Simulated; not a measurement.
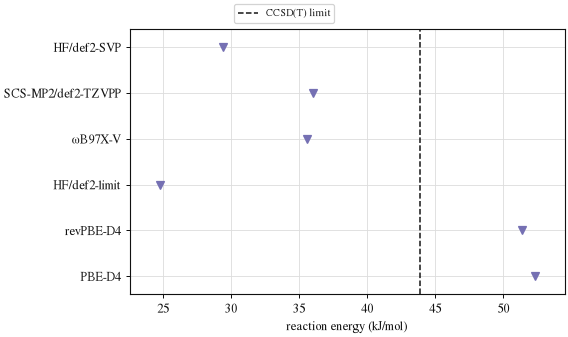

Electronic reaction energy of PH₃Te (P[TeH]) + SbH₃O ([OH][SbH2]) → SbPH₄O (P[O][SbH2]) + H₂Te ([TeH2]) (SMILES in brackets) at several levels (functionals in def2-TZVPP unless a basis is named), isolated molecules at PBE0-D4 triple-zeta geometries, minima by their frequencies, no zero-point or thermal terms. The line is frozen-core CCSD(T) at the basis limit (MP2 extrapolated from triple and quadruple zeta, plus CCSD(T) less MP2 in a smaller set). The distance of HF/def2-SVP and SCS-MP2/def2-TZVPP to the limit includes basis error. Core potentials past Kr. The limit lies 6.0 kJ/mol from CCSD(T)/def2-TZVPP, so the line itself is uncertain by a part of that.

Question: What range do the values span, the line included?

Answer: From 24.8 kJ/mol (HF/def2-limit) to 52.3 kJ/mol (PBE-D4).

Question: Give the values.

Answer:
| level | kJ/mol | less CCSD(T) limit |
| --- | --- | --- |
| HF/def2-SVP | 29.4 | −14.5 |
| SCS-MP2/def2-TZVPP | 36.0 | −7.9 |
| ωB97X-V | 35.6 | −8.3 |
| HF/def2-limit | 24.8 | −19.2 |
| revPBE-D4 | 51.4 | 7.5 |
| PBE-D4 | 52.3 | 8.4 |
| CCSD(T) limit | 43.9 | 0.0 |

Note: outer-core shells are correlated without core-valence functions, which makes the correlated values less sure; spin-orbit coupling is left out, and with Sb and Te it can shift these values.
